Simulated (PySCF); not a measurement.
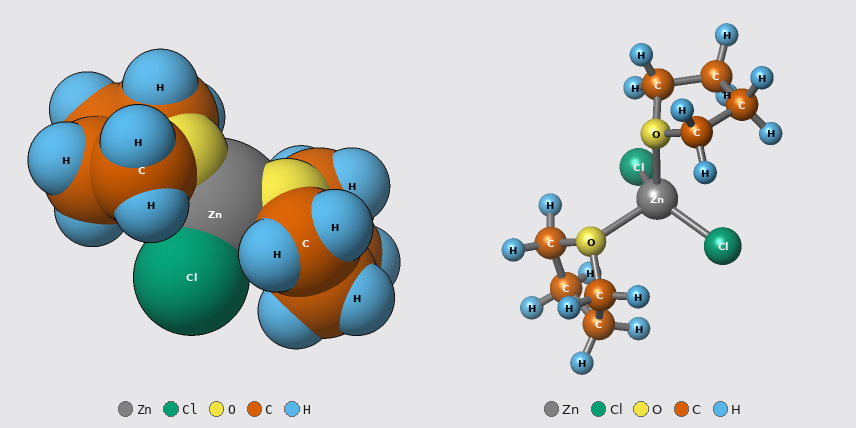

Two views of one molecule.

The computed structure is the end point of a PBE0-D3(BJ)/def2-SVP optimisation. No frequency run is at hand to confirm it as a minimum.

Description:

The molecule is C₈H₁₆Cl₂O₂Zn. As SMILES it reads `[Cl][Zn]([Cl])(<-[O]1CCCC1)<-[O]1CCCC1`. Coordination, clear cases only: 2 O trigonal pyramidal; 8 C tetrahedral.

Run time: the PBE0-D3(BJ)/def2-SVP geometry optimisation behind this (29 atoms in its input) needed 18 min of wall time on 2 threads of Intel Xeon 6975P-C, with a peak memory of 2.5 GiB. The host was shared with other jobs.
